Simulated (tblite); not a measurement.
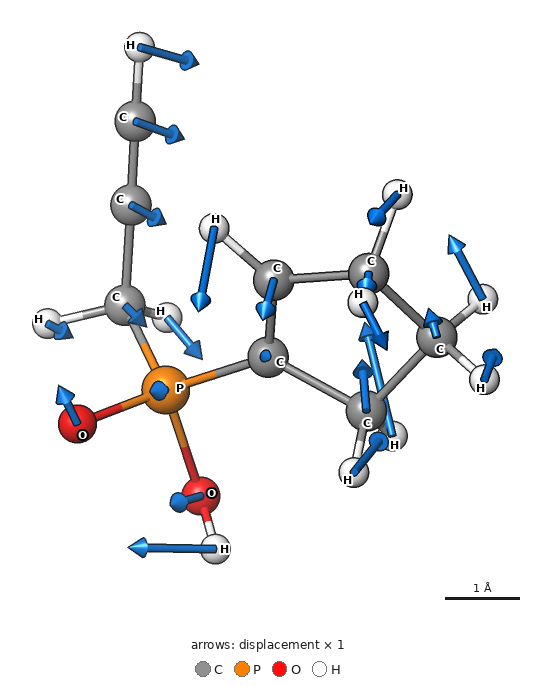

A relaxation of C$_{8}$H$_{11}$O$_{2}$P. The starting structure is drawn; blue arrows show the displacements, at their true length. The two geometries are superimposed by the best rigid fit.

Style: ball-and-stick. Shown from a free direction.

The calculation used GFN2-xTB geometry optimisation, gas phase (tblite 0.8.0). 

Describe the change and its energy.

The energy falls by 94.8 kJ/mol in 206 geometry steps. An H atom moves most after the best rigid fit: 1.69 Å. By element the largest moves are H 1.69 Å, C 0.91 Å, O 0.81 Å, P 0.38 Å. Among the contacts that change: O–P 1.725 → 1.624 Å, C–P 1.767 → 1.845 Å, O–P 1.520 → 1.466 Å, C–C 1.490 → 1.541 Å. Bond angles that change, for instance: C–P–C 118.5° → 106.5°, O–P–O 103.0° → 111.3°, C–P–O 109.1° → 116.1°. Groups turn about C–P by about 65°, O–P by about 45°.

Time and hardware: the GFN2-xTB geometry optimisation behind this (22 atoms in its input) took 2.1 s of wall time on one thread of Intel Xeon Platinum 8488C, with a peak memory of 0.18 GiB. The host was shared with other jobs.
